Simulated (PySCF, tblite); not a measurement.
# C₅H₁₀AlClO: geometry, infrared bands and NMR shifts

Aim: predict the infrared bands and NMR shifts of C₅H₁₀AlClO (`CO/C=C(\C)[CH2][AlH][Cl]`).

Computed with tblite 0.8.0 and PySCF 2.14.0, with density-fitted response routines of our own, on a single molecule in the gas phase. Atoms are numbered from 0 throughout.

## Step 1: The starting structure

18 atoms, charge 0, multiplicity 1; geometry from: force field or distance geometry start.

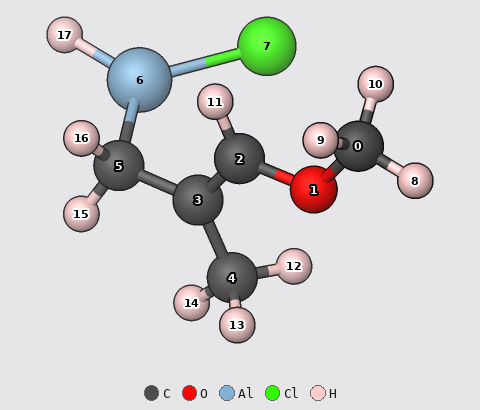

The starting geometry (carbon dark grey, oxygen red, aluminium light blue, chlorine green, hydrogen pink), atoms numbered.

## Step 2: Relaxing the molecule with GFN2-xTB

The job: settings as JSON, then the geometry in Å.

```
{"job": {"kind": "relax", "xc": "GFN2-xTB", "basis": "xTB"}, "charge": 0, "multiplicity": 1}
C     -2.780100    -1.314500     0.275600
O     -1.650100    -0.834500    -0.430500
C     -0.751700     0.066900     0.165100
C      0.318300     0.508800    -0.512400
C      0.603600    -0.003300    -1.885500
C      1.261000     1.470700     0.149100
Al     2.550900     0.512800     1.343800
Cl     2.420900    -1.681100     1.573600
H     -3.339200    -2.023500    -0.370100
H     -3.458200    -0.461900     0.539600
H     -2.479900    -1.839600     1.202000
H     -0.956600     0.425400     1.169400
H      0.697400    -1.106600    -1.870000
H     -0.219000     0.284600    -2.577900
H      1.547100     0.432000    -2.287800
H      1.858600     2.015400    -0.599800
H      0.706000     2.231200     0.744300
H      3.662200     1.323400     2.146700
```

On the command line:

```sh
$ OMP_NUM_THREADS=1 python probes_run.py task.json out
```

This one command runs all jobs of the session in turn.

The program printed:

```text
step      E/eV     max force
  0    -694.12810    2.075
  1    -694.29656    1.684
  2    -694.43474    0.795
  3    -694.46054    0.457
  4    -694.48307    0.289
  5    -694.49732    0.333
  6    -694.50593    0.271
  7    -694.51143    0.187
  8    -694.51621    0.188
  9    -694.52103    0.215
 10    -694.52427    0.142
 11    -694.52653    0.114
 12    -694.52872    0.132
 13    -694.53085    0.139
 14    -694.53254    0.112
 15    -694.53367    0.085
 16    -694.53441    0.072
 17    -694.53496    0.068
 18    -694.53536    0.062
 19    -694.53572    0.059
 20    -694.53617    0.061
 21    -694.53681    0.078
 22    -694.53761    0.089
 23    -694.53847    0.074
 24    -694.53925    0.069
 25    -694.53994    0.072
 26    -694.54065    0.077
 27    -694.54148    0.084
 28    -694.54236    0.072
 29    -694.54311    0.065
 30    -694.54365    0.059
 31    -694.54404    0.058
 32    -694.54446    0.059
 33    -694.54500    0.075
 34    -694.54558    0.060
 35    -694.54611    0.057
 36    -694.54660    0.053
 37    -694.54721    0.061
 38    -694.54798    0.080
 39    -694.54877    0.067
 40    -694.54946    0.055
 41    -694.55014    0.066
 42    -694.55108    0.094
 43    -694.55244    0.106
 44    -694.55394    0.093
 45    -694.55520    0.103
 46    -694.55647    0.104
 47    -694.55828    0.107
 48    -694.56042    0.181
 49    -694.56320    0.209
 50    -694.56647    0.159
 51    -694.57164    0.187
 52    -694.57432    0.161
 53    -694.57991    0.573
 54    -694.58473    0.311
 55    -694.59496    0.164
 56    -694.59854    0.256
 57    -694.60391    0.285
 58    -694.61057    0.202
 59    -694.61938    0.236
 60    -694.62745    0.292
 61    -694.62852    0.384
 62    -694.63854    0.188
 63    -694.64332    0.153
 64    -694.65154    0.123
 65    -694.65325    0.113
 66    -694.65577    0.111
 67    -694.65702    0.090
 68    -694.65818    0.081
 69    -694.65904    0.068
 70    -694.66017    0.075
 71    -694.66148    0.087
 72    -694.66269    0.064
 73    -694.66346    0.061
 74    -694.66398    0.051
 75    -694.66449    0.064
 76    -694.66502    0.057
 77    -694.66540    0.049
 78    -694.66575    0.056
 79    -694.66607    0.052
 80    -694.66677    0.048
 81    -694.66726    0.051
 82    -694.66805    0.050
 83    -694.66873    0.051
 84    -694.66964    0.063
 85    -694.67057    0.069
 86    -694.67139    0.066
 87    -694.67195    0.054
 88    -694.67247    0.051
 89    -694.67300    0.049
 90    -694.67341    0.042
 91    -694.67364    0.031
 92    -694.67379    0.026
 93    -694.67391    0.022
 94    -694.67408    0.023
 95    -694.67418    0.025
 96    -694.67432    0.026
 97    -694.67448    0.022
 98    -694.67468    0.024
 99    -694.67484    0.023
100    -694.67493    0.021
101    -694.67499    0.016
102    -694.67503    0.015
103    -694.67509    0.017
104    -694.67514    0.015
105    -694.67520    0.017
106    -694.67525    0.018
107    -694.67530    0.020
108    -694.67539    0.026
109    -694.67550    0.026
110    -694.67563    0.027
111    -694.67575    0.027
112    -694.67588    0.036
113    -694.67604    0.035
114    -694.67619    0.025
115    -694.67630    0.020
116    -694.67637    0.020
117    -694.67643    0.022
118    -694.67653    0.025
119    -694.67667    0.025
120    -694.67682    0.027
121    -694.67694    0.027
122    -694.67703    0.022
123    -694.67711    0.020
124    -694.67718    0.015
125    -694.67723    0.009
```

Relaxation path: (not every step is listed)

```csv
step,energy from step 0 (eV),largest force (eV/Å)
0,0.0000,2.0750
1,-0.1685,1.6836
2,-0.3066,0.7955
3,-0.3324,0.4571
4,-0.3550,0.2894
5,-0.3692,0.3329
6,-0.3778,0.2710
7,-0.3833,0.1869
8,-0.3881,0.1881
19,-0.4076,0.0594
30,-0.4155,0.0595
41,-0.4220,0.0657
52,-0.4462,0.1611
63,-0.5152,0.1534
74,-0.5359,0.0509
85,-0.5425,0.0693
96,-0.5462,0.0262
107,-0.5472,0.0195
118,-0.5484,0.0251
120,-0.5487,0.0272
121,-0.5488,0.0266
122,-0.5489,0.0222
123,-0.5490,0.0201
124,-0.5491,0.0154
125,-0.5491,0.0087
```

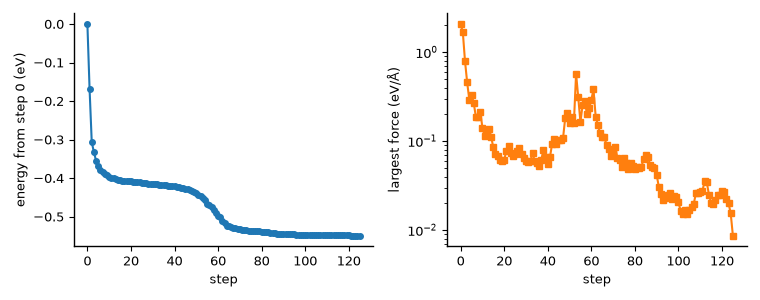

Energy and force, step by step.

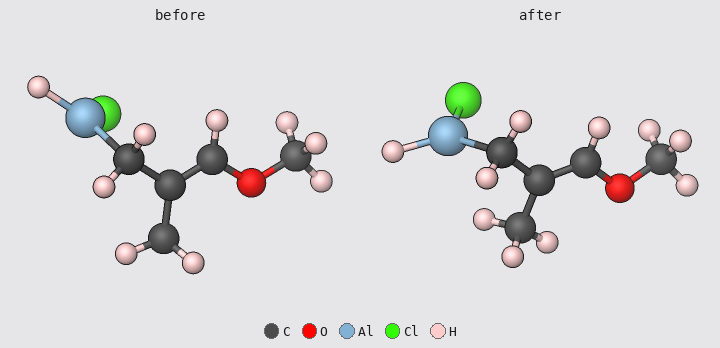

Before and after, at one scale.

Close pairs (by a distance rule), those that changed most:

```csv
bond,before (Å),after (Å),change (Å)
Al6–Cl7,2.210,2.025,-0.184
Al6–H17,1.593,1.538,-0.055
O1–C2,1.405,1.371,-0.034
C0–H9,1.121,1.096,-0.025
C4–H13,1.113,1.089,-0.024
C4–H12,1.107,1.086,-0.021
C0–H8,1.110,1.089,-0.021
C5–H16,1.114,1.095,-0.019
```

The next job starts from the end point, and lists it.

## Step 3: Infrared spectrum with GFN2-xTB

The job: settings as JSON, then the geometry in Å.

```
{"job": {"kind": "ir", "xc": "GFN2-xTB", "basis": "xTB"}, "charge": 0, "multiplicity": 1}
C     -2.772482    -1.360299     0.212988
O     -1.736597    -0.804593    -0.556080
C     -0.981067     0.139507     0.089298
C      0.207572     0.540174    -0.363656
C      0.840628    -0.076630    -1.569361
C      1.030559     1.579150     0.335465
Al     2.634286     0.497223     0.886663
Cl     2.474658    -1.230158     1.932047
H     -3.352654    -1.990852    -0.458600
H     -3.421278    -0.583439     0.633364
H     -2.375556    -1.971808     1.031285
H     -1.431004     0.580893     0.972278
H      0.261085    -0.924156    -1.923128
H      0.947164     0.647667    -2.375908
H      1.855974    -0.420238    -1.297197
H      1.325973     2.357218    -0.378667
H      0.436274     2.069444     1.112938
H      4.047705     0.957213     0.491286
```

The program printed:

```text
mode    cm-1     km/mol
  1      26.2      1.03
  2      49.0      1.22
  3      63.6      4.52
  4      89.6      0.95
  5     122.2      0.33
  6     155.7      3.68
  7     169.7      2.25
  8     193.0      1.75
  9     283.7      2.04
 10     315.7      6.26
 11     373.4     90.37
 12     408.1     14.63
 13     436.7     24.70
 14     484.0     53.36
 15     531.2     15.77
 16     555.2     25.15
 17     638.4     42.77
 18     685.2    430.50
 19     807.2     18.70
 20     870.2      1.51
 21     990.4     18.49
 22    1003.2     30.51
 23    1027.1      8.13
 24    1080.1     23.31
 25    1112.0      9.22
 26    1128.8     20.26
 27    1139.7     83.78
 28    1187.4    327.40
 29    1230.6      1.35
 30    1328.3      8.51
 31    1388.0      8.56
 32    1409.7      0.53
 33    1431.1      2.94
 34    1443.0      5.99
 35    1468.4      1.14
 36    1469.5      6.83
 37    1482.3      6.22
 38    1707.4    103.91
 39    1817.4    388.49
 40    2792.9    213.55
 41    2894.8     35.29
 42    2915.1     47.20
 43    2931.5     11.44
 44    2933.8     57.07
 45    3002.1     25.45
 46    3016.3     38.71
 47    3027.9     27.44
 48    3055.7      6.33
```

Which atoms move in the most intense modes:

```
cm⁻¹  km/mol                                  atoms
 373    90.4                     H17 49 %, Al6 14 %
 685   430.5  Al6 36 %, H17 28 %, C5 17 %, H15 11 %
1140    83.8    C0 21 %, O1 18 %, H8 17 %, H10 12 %
1187   327.4              O1 31 %, C2 20 %, C3 11 %
1707   103.9                       C3 51 %, C2 43 %
1817   388.5                               H17 96 %
2793   213.6                               H14 93 %
2934    57.1                      H9 50 %, H10 45 %
```

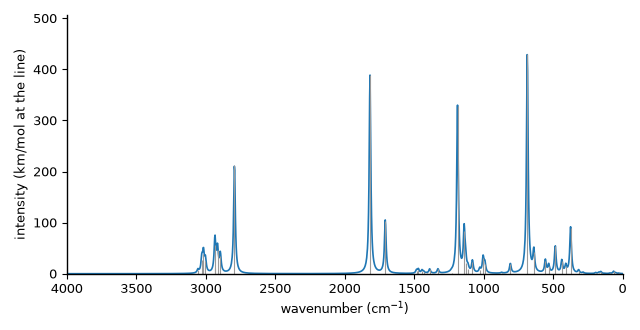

The infrared spectrum from these modes, unscaled. Lines are broadened to a width of 14 cm⁻¹ (Lorentzian).

## Step 4: Shielding tensors: PBE0/pcSseg-1

Settings changed since step 3:

```diff
@@ -1,2 +1,2 @@
-{"job": {"kind": "ir", "xc": "GFN2-xTB", "basis": "xTB"}, "charge": 0, "multiplicity": 1}
+{"job": {"kind": "nmr", "xc": "PBE0", "basis": "pcSseg-1"}, "charge": 0, "multiplicity": 1}
 C     -2.772482    -1.360299     0.212988
```

Level: GIAO PBE0/pcSseg-1 NMR shielding, non-relativistic, gas phase.

The program printed:

```text
coarse grid: 15968 points
cycle   1  E = -973.6452384301  dE =  8.496e-01  |g| = 6.054e-01  |ddm| = 3.807e+00
cycle   2  E = -973.6014806366  dE =  4.376e-02  |g| = 7.836e-01  |ddm| = 1.363e+00
cycle   3  E = -973.7282065549  dE = -1.267e-01  |g| = 1.013e-01  |ddm| = 8.145e-01
cycle   4  E = -973.7297518045  dE = -1.545e-03  |g| = 4.051e-02  |ddm| = 9.739e-02
cycle   5  E = -973.7300680027  dE = -3.162e-04  |g| = 1.329e-02  |ddm| = 4.626e-02
cycle   6  E = -973.7301064447  dE = -3.844e-05  |g| = 4.942e-03  |ddm| = 1.656e-02
cycle   7  E = -973.7301123543  dE = -5.910e-06  |g| = 8.561e-04  |ddm| = 5.485e-03
final grid: 144608 points
cycle   8  E = -973.7859883677  dE = -3.335e-05  |g| = 1.191e-02  |ddm| = 3.312e-02
cycle   9  E = -973.7859598634  dE =  2.850e-05  |g| = 1.704e-02  |ddm| = 2.085e-02
cycle  10  E = -973.7860158817  dE = -5.602e-05  |g| = 2.400e-03  |ddm| = 1.359e-02
cycle  11  E = -973.7860171493  dE = -1.268e-06  |g| = 3.692e-04  |ddm| = 2.493e-03
cycle  12  E = -973.7860171755  dE = -2.626e-08  |g| = 1.650e-04  |ddm| = 4.706e-04
cycle  13  E = -973.7860171819  dE = -6.421e-09  |g| = 2.799e-05  |ddm| = 1.574e-04
cycle  14  E = -973.7860171821  dE = -1.751e-10  |g| = 6.708e-06  |ddm| = 3.378e-05
converged SCF energy = -973.7860171821

GIAO shielding tensors (ppm)
atom      isotropic    diamagn.    paramagn.     s11        s22        s33       span
  0 C      126.490     243.346    -116.856     95.238    100.352    183.881     88.643
  1 O      249.365     398.967    -149.602    151.897    297.949    298.249    146.353
  2 C       38.168     256.284    -218.116    -46.313     77.759     83.058    129.371
  3 C       70.866     265.618    -194.752    -22.314     75.198    159.715    182.029
  4 C      161.888     248.456     -86.568    142.274    165.045    178.346     36.071
  5 C      158.633     249.523     -90.889    140.168    154.215    181.517     41.348
  6 Al     321.362     795.068    -473.706    237.115    355.871    371.099    133.984
  7 Cl     919.036    1149.796    -230.761    729.892    985.533   1041.683    311.791
  8 H       27.760      27.865      -0.105     23.877     25.487     33.915     10.038
  9 H       28.080      28.519      -0.440     24.734     25.721     33.784      9.050
 10 H       28.025      29.590      -1.565     24.021     26.333     33.721      9.700
 11 H       25.800      35.510      -9.709     22.756     24.823     29.822      7.066
 12 H       28.545      31.860      -3.316     23.609     28.685     33.340      9.730
 13 H       29.751      29.745       0.007     26.316     26.745     36.192      9.876
 14 H       31.110      31.794      -0.684     26.437     31.480     35.414      8.977
 15 H       30.083      30.387      -0.303     26.392     28.091     35.767      9.374
 16 H       30.094      31.666      -1.573     26.598     28.722     34.962      8.364
 17 H       26.312      27.694      -1.382     22.711     23.824     32.401      9.690
```

Wall time 72 s (1 thread of Arm Neoverse N1, shared host); peak memory 0.9 GiB.

The references, computed at this level on geometries of the same kind, shield at (ppm): ¹H TMS 31.72, ¹³C TMS 186.9, ¹⁷O H2O 336.1, ²⁷Al AlH4- 490.0, ³⁵Cl HCl 950. Their shielding less the atom's gives the shift. The references are single molecules in the gas phase, so shifts against H2O, NH3, PH3, H3PO4 or CFCl3 are not on the usual liquid scales and can be off by tens of ppm. Shifts against hydride references such as AlH4− lie on their own scale. Atoms listed in one row are averaged.

| atoms | environment | σ (ppm) | δ (ppm) |
| --- | --- | --- | --- |
| C2 | alkene carbon bearing oxygen | 38.2 | 148.8 |
| C3 | β carbon of an enol-ether or enamine type C=C | 70.9 | 116.1 |
| C0 | methyl carbon bonded to O | 126.5 | 60.4 |
| C5 | allylic sp3 CH2 bonded to Al | 158.6 | 28.3 |
| C4 | allylic methyl carbon | 161.9 | 25.0 |
| H11 | hydrogen on an alkene carbon bearing oxygen | 25.80 | 5.92 |
| H17 | hydrogen on an aluminium bonded to C, Cl | 26.31 | 5.40 |
| H8, H9, H10 | hydrogen on a methyl carbon bonded to O | 27.95 | 3.76 |
| H12, H13, H14 | hydrogen on an allylic methyl carbon | 29.80 | 1.91 |
| H15, H16 | hydrogen on an allylic sp3 CH2 bonded to Al | 30.09 | 1.63 |
| O1 | ether oxygen | 249.4 | 86.7 |
| Al6 | aluminium bonded to C, Cl, H | 321.4 | 168.6 |
| Cl7 | chlorine bonded to Al | 919 | 31 |

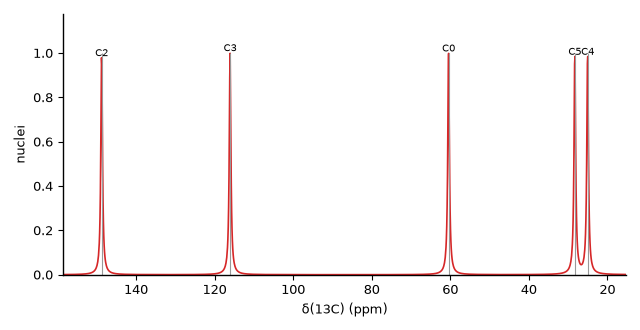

¹³C lines at the computed shifts, without couplings. Lines are broadened to a width of 0.49 ppm (Lorentzian).

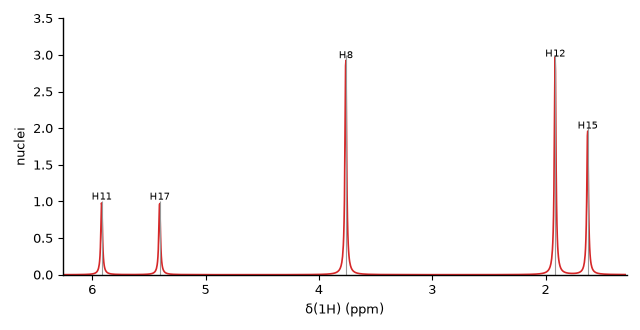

¹H lines at the computed shifts, without couplings. Lines are broadened to a width of 0.02 ppm (Lorentzian).

The run also stored atomic charges by several schemes (e):

| atoms | Mulliken | IAO | Hirshfeld | ESP fit |
| --- | --- | --- | --- | --- |
| C0 | -0.03 | -0.20 | -0.03 | -0.23 |
| O1 | -0.48 | -0.34 | -0.11 | -0.15 |
| C2 | 0.25 | 0.01 | 0.00 | -0.20 |
| C3 | -0.51 | -0.04 | -0.04 | 0.16 |
| C4 | -0.14 | -0.40 | -0.11 | -0.38 |
| C5 | -0.44 | -0.61 | -0.21 | -0.57 |
| Al6 | 0.86 | 0.87 | 0.49 | 0.80 |
| Cl7 | -0.35 | -0.34 | -0.19 | -0.31 |

Hirshfeld charges:

C0 -0.03; O1 -0.11; C2 0.00; C3 -0.04; C4 -0.11; C5 -0.21; Al6 0.49; Cl7 -0.19; H8 0.05; H9 0.04; H10 0.04; H11 0.04; H12 0.05; H13 0.05; H14 0.03; H15 0.03; H16 0.04; H17 -0.17

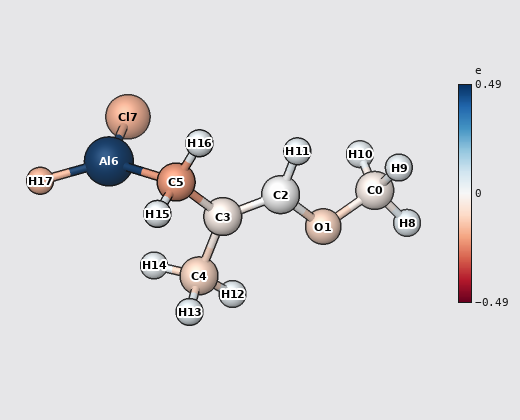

Hirshfeld charges, as colours on the atoms.

Mayer bond orders: C0–O1 0.91, O1–C2 0.98, C2–C3 1.83, C3–C4 1.05, C3–C5 1.04, C5–Al6 0.83, Al6–Cl7 1.03.

## Step 5: Summary of results

```
                                                              quantity                               value
                             strongest single infrared mode (GFN2-xTB)                685 cm⁻¹, 430 km/mol
                                          zero-point energy (GFN2-xTB)                       83.9 kcal/mol
                                ¹³C shifts against TMS (PBE0/pcSseg-1)  148.8, 116.1, 60.4, 28.3, 25.0 ppm
¹H shifts against TMS (PBE0/pcSseg-1, means over atoms taken as alike)    5.92, 5.40, 3.76, 1.91, 1.63 ppm
                                ¹⁷O shifts against H2O (PBE0/pcSseg-1)                            86.7 ppm
                             ²⁷Al shifts against AlH4- (PBE0/pcSseg-1)                           168.6 ppm
                               ³⁵Cl shifts against HCl (PBE0/pcSseg-1)                              31 ppm
```

Relaxing lowered the energy by 0.549 eV in 125 steps; the close pair that moved most is Al6–Cl7, from 2.210 to 2.025 Å. All 48 modes are real, so the xTB geometry is a minimum. The strongest single mode, at 685 cm⁻¹, is carried by Al6, H17, C5, H15. GFN2-xTB is a fitted tight-binding method: band positions and strengths are rough. Its intensities can rank the bands wrongly. The most deshielded carbon is C2 (alkene carbon bearing oxygen), at 148.8 ppm: an sp2 carbon further deshielded by the attached heteroatom. The most deshielded hydrogen is H11 (hydrogen on an alkene carbon bearing oxygen), at 5.92 ppm: attached to an sp2 carbon and in the plane of the double bond. At PBE0/pcSseg-1: The largest span, 312 ppm, is at Cl7, where the paramagnetic term is -231 ppm.
